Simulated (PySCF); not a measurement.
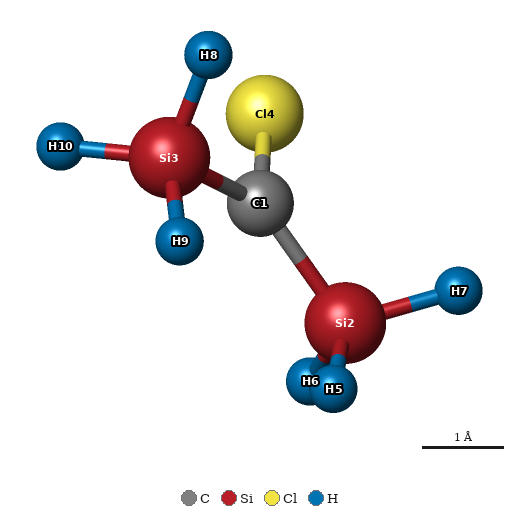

Figure 1. The starting structure (ball-and-stick view, seen at a tilt; atoms are numbered from 1 in the order of the input).

**Run report: CH6ClSi2, geometry relaxation**

CH6ClSi2, multiplicity 2, SMILES [SiH3][C]([SiH3])Cl, computed with PBE0-D3(BJ)/def2-SVP geometry optimisation, gas phase (PySCF 2.14.0).

**The input**
```
{"job": {"xc": "PBE0", "basis": "def2-SVP", "d3": "d3bj", "grid": 2, "kind": "geom", "shake": 0.01}, "charge": 0, "multiplicity": 2}
C     -0.042049     0.467529    -0.256237
Si     1.707157    -0.104901    -0.146767
Si    -1.686887    -0.272972     0.331327
Cl    -0.218866     2.003613    -1.057859
H      1.684794    -1.386119     0.549496
H      2.265618    -0.246348    -1.495414
H      2.523514     0.886521     0.584276
H     -2.309361     0.649659     1.273455
H     -1.319481    -1.525264     1.010350
H     -2.562887    -0.497301    -0.791153
```

The first line tells a small driver script what to run in PySCF; the rest is the geometry in Å.

Run as:
```bash
OMP_NUM_THREADS=1 python <driver script> task.json out
```

**Output**
```
step   0  E = -1080.03406463  max force = 0.030594
step   1  E = -1080.03760759  max force = 0.003988
step   2  E = -1080.03776877  max force = 0.001423
step   3  E = -1080.03778718  max force = 0.000200
step   4  E = -1080.03778876  max force = 0.000069
optimisation converged
```

**Trajectory as extended XYZ (Å, eV, eV/Å), 5 frames, from step=0 to step=4**
```
10
Properties=species:S:1:pos:R:3:forces:R:3 step=0 energy=-29389.22385
C    -0.0420    0.4675   -0.2562   -0.9070   0.3584  -0.1070
Si    1.7072   -0.1049   -0.1468   -0.1253   0.1924   0.0869
Si   -1.6869   -0.2730    0.3313    1.5732   0.2205   0.1446
Cl   -0.2189    2.0036   -1.0579   -0.0191  -0.0364   0.0154
H     1.6848   -1.3861    0.5495    0.1400  -0.6187   0.3243
H     2.2656   -0.2464   -1.4954    0.2298  -0.1011  -0.4963
H     2.5235    0.8865    0.5843    0.1860   0.1896   0.2011
H    -2.3094    0.6497    1.2735   -0.3527   0.4227   0.4343
H    -1.3195   -1.5253    1.0104   -0.0805  -0.4317   0.1890
H    -2.5629   -0.4973   -0.7912   -0.6445  -0.1958  -0.7923
10
Properties=species:S:1:pos:R:3:forces:R:3 step=1 energy=-29389.32026
C    -0.0498    0.6067   -0.3108   -0.0305  -0.0291   0.0374
Si    1.6939   -0.0403   -0.1952    0.2051   0.0461  -0.0263
Si   -1.6157   -0.1709    0.3439   -0.1290   0.0406  -0.0015
Cl   -0.2355    2.1279   -1.1149   -0.0012  -0.1084   0.0549
H     1.7066   -1.3548    0.5141   -0.0714   0.0181  -0.0007
H     2.2700   -0.2144   -1.5654   -0.0045   0.0171   0.0208
H     2.5425    0.9353    0.5603   -0.0037  -0.0237  -0.0324
H    -2.2844    0.7553    1.3091    0.0106  -0.0047   0.0061
H    -1.3054   -1.4656    1.0228    0.0729   0.0497  -0.0166
H    -2.5566   -0.4273   -0.7857   -0.0482  -0.0058  -0.0417
10
Properties=species:S:1:pos:R:3:forces:R:3 step=2 energy=-29389.32464
C    -0.0482    0.5878   -0.2995    0.0012  -0.0364   0.0288
Si    1.7090   -0.0369   -0.1969    0.0281  -0.0310   0.0209
Si   -1.6315   -0.1686    0.3422   -0.0186  -0.0278  -0.0068
Cl   -0.2361    2.1046   -1.1029   -0.0131   0.0732  -0.0415
H     1.7164   -1.3510    0.5112   -0.0136  -0.0046   0.0042
H     2.2788   -0.2048   -1.5691   -0.0083   0.0138   0.0021
H     2.5563    0.9401    0.5541   -0.0053   0.0023  -0.0131
H    -2.2932    0.7617    1.3079    0.0100   0.0018  -0.0056
H    -1.3120   -1.4583    1.0219    0.0148  -0.0035   0.0085
H    -2.5739   -0.4228   -0.7909    0.0048   0.0122   0.0024
10
Properties=species:S:1:pos:R:3:forces:R:3 step=3 energy=-29389.32514
C    -0.0490    0.5932   -0.3019    0.0048  -0.0045   0.0075
Si    1.7063   -0.0379   -0.1950    0.0019  -0.0082   0.0058
Si   -1.6285   -0.1697    0.3411   -0.0083  -0.0090  -0.0103
Cl   -0.2380    2.1114   -1.1073   -0.0024   0.0092  -0.0071
H     1.7029   -1.3518    0.5141   -0.0054   0.0012   0.0003
H     2.2759   -0.2065   -1.5667    0.0007   0.0037  -0.0022
H     2.5558    0.9371    0.5552    0.0026   0.0026  -0.0029
H    -2.2893    0.7584    1.3090    0.0000   0.0001   0.0008
H    -1.2981   -1.4576    1.0198    0.0038   0.0000   0.0025
H    -2.5726   -0.4248   -0.7904    0.0025   0.0048   0.0054
10
Properties=species:S:1:pos:R:3:forces:R:3 step=4 energy=-29389.32519
C    -0.0490    0.5946   -0.3021    0.0015   0.0024   0.0019
Si    1.7059   -0.0379   -0.1943   -0.0026  -0.0005   0.0006
Si   -1.6280   -0.1702    0.3406    0.0009  -0.0018  -0.0035
Cl   -0.2385    2.1126   -1.1087   -0.0004  -0.0026   0.0000
H     1.6986   -1.3513    0.5154   -0.0003   0.0006   0.0000
H     2.2753   -0.2069   -1.5662    0.0009   0.0005  -0.0002
H     2.5569    0.9366    0.5549    0.0012   0.0002  -0.0010
H    -2.2887    0.7566    1.3098   -0.0007  -0.0006   0.0011
H    -1.2944   -1.4578    1.0186   -0.0003   0.0004   0.0002
H    -2.5727   -0.4246   -0.7900   -0.0002   0.0014   0.0010
```

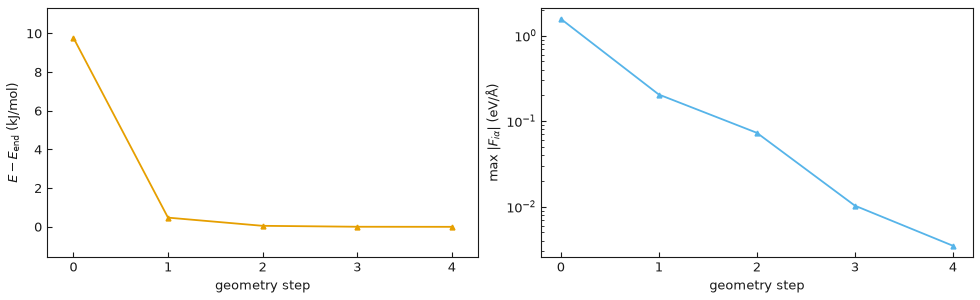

Figure 2. Progress of the relaxation, step by step (steps are counted from 0).

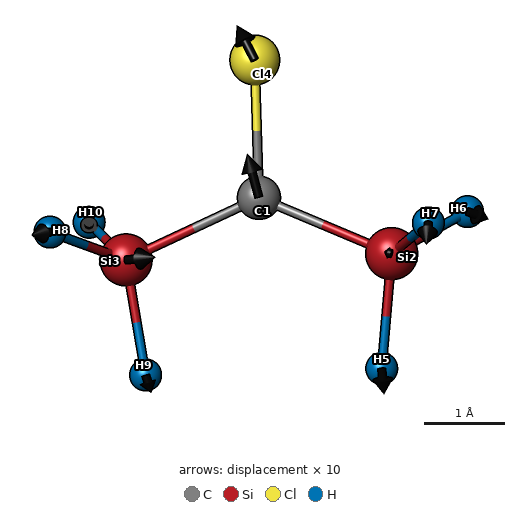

Figure 3. The starting structure with the displacements as black arrows, magnified 10 times (ball-and-stick view, seen at a tilt). The two geometries are laid on each other by the best rigid fit. Over 4 geometry steps the energy falls by 9.78 kJ/mol. Largest force component: 1.6 eV/Å at the start, 0.0035 eV/Å at the end. The atom that moves furthest after the best rigid fit is C1 (0.058 Å). By element the largest moves are C 0.058 Å, Cl 0.052 Å, Si 0.046 Å, H 0.035 Å. Among the contacts that change: Si3–H10 1.441 → 1.495 Å, Si2–H5 1.458 → 1.493 Å, C1–Si3 1.897 → 1.868 Å, Si2–H6 1.467 → 1.495 Å. Among the angles that change: C1–Si3–H9 105.0° → 108.7°, Si2–C1–Si3 133.1° → 129.4°, H9–Si3–H10 112.3° → 109.7°. (Atoms are counted from 1 in the order of the input.)

**Results in brief**

| quantity | value |
| --- | --- |
| outcome | converged |
| total energy | −1080.037789 hartree |
| ⟨S²⟩ | 0.755 |
| dipole moment | 0.58 D |
| point group | C2v |
| hardware | 1 CPU thread, shared host |
| wall time | 33 s |
| peak memory | 0.5 GiB |

Hardware: one thread of AMD EPYC 7R43. The machine was shared with other jobs.
